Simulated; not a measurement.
# Run report: C$_{2}$H$_{2}$FNS, single-point calculation

The run: single-point calculation of C$_{2}$H$_{2}$FNS, multiplicity 3. Method and program: PBE-QIDH/6-31G*, UKS.

The geometry is that of the parent species in another charge or spin state. The geometry comes from this level: PBE0-D4/def2-TZVP.

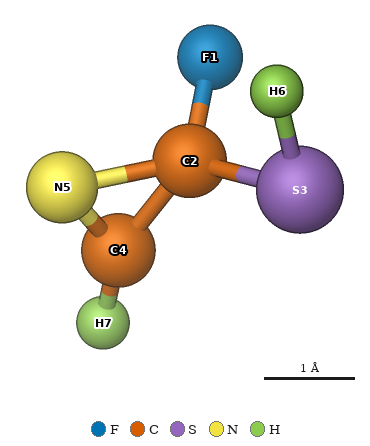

Figure 1. The structure (ball-and-stick view, seen at a tilt; atoms are numbered from 1 in the order of the input).

Input
```yaml
crystal:
  periodic: [false, false, false]
  atoms:
    - {symbol: F, position_ang: [-0.920500, -1.323900, 0.173800]}
    - {symbol: C, position_ang: [-0.150000, -0.203700, 0.075900]}
    - {symbol: S, position_ang: [0.372900, 0.406500, 1.652100]}
    - {symbol: C, position_ang: [-0.273800, 0.595700, -1.092400]}
    - {symbol: N, position_ang: [0.718500, -0.178200, -1.112300]}
    - {symbol: H, position_ang: [1.082000, -0.688200, 1.979900]}
    - {symbol: H, position_ang: [-0.768000, 1.323700, -1.722600]}
basis:
  gaussian: {orbitals: 6-31G_st_-spherical.json}
magnetization: {spin_polarized: true, initial_magnetization: 2}
hamiltonian: {xc: {name: PBE-QIDH}}
correlation: {frozen_orbitals: {C: 1, F: 1, H: 0, "N": 1, S: 5}}
accuracy: high
output: {orbitals: {seedname: orbitals}}
```

Hardware: 1 thread of Arm Neoverse V1, 24 GiB of memory available, shared host.

Launch command:
```bash
dft run input.yaml --threads 1 --pin off --max-ram 2610MiB --events-out events.jsonl --progress --plain --runs-dir runs
```

Output
```
Functional definition: PBE-QIDH
  name "PBE-QIDH"
  parameter a = 3^(-1/3)
  parameter c = 1/3
  exchange = (1 - a)*pbe_x + a*exact_x
  correlation = (1 - c)*pbe_c + c*(mp2_os + mp2_ss)
1803 factors; integrals over basis functions are off by at most 3.5e-9 eV
mean field evaluation 1: about -17112.2926 eV, gradient 3.0e1 eV
mean field evaluation 2: about -17112.4082 eV, gradient 3.0e1 eV
mean field evaluation 4: about -17117.1430 eV, gradient 5.5e0 eV
mean field evaluation 8: about -17117.9011 eV, gradient 8.1e-1 eV
mean field evaluation 16: about -17117.9505 eV, gradient 1.5e-1 eV
mean field evaluation 32: about -17117.9636 eV, gradient 6.1e-3 eV
mean field evaluation 64: about -17117.9636 eV, gradient 5.5e-8 eV
mean field -17117.96355271 eV, -629.0735575896 hartree, gradient 5.5e-8 eV, S^2 2.020652; 3 other end points of the search recorded, 0 dependent functions left out
9 core orbitals not correlated: weight in the atoms' cores, before any rotation towards them, 1.000 or more for the frozen orbitals, at most 0.000 for the correlated occupied ones
reference -17117.96355339 eV, -629.0735576147 hartree; 15, 13 occupied and 54, 56 virtual orbitals, 1803 factors
second order -20.81468012 eV of doubles, -0.00000000 eV of singles
Total energy: -17124.90178010 eV, -629.3285327432 hartree
```

Summary

| quantity | value |
| --- | --- |
| outcome | converged |
| total energy | −629.328533 hartree |
| SCF energy | −629.073558 hartree |
| basis functions | 78 |
| ⟨S²⟩ | 2.021 |
| SCF solution under orbital rotations | stable |
| HOMO (either spin) | −6.17 eV |
| LUMO (either spin) | −2.76 eV |
| wall time | 45 s |
| peak memory | 0.36 GiB |
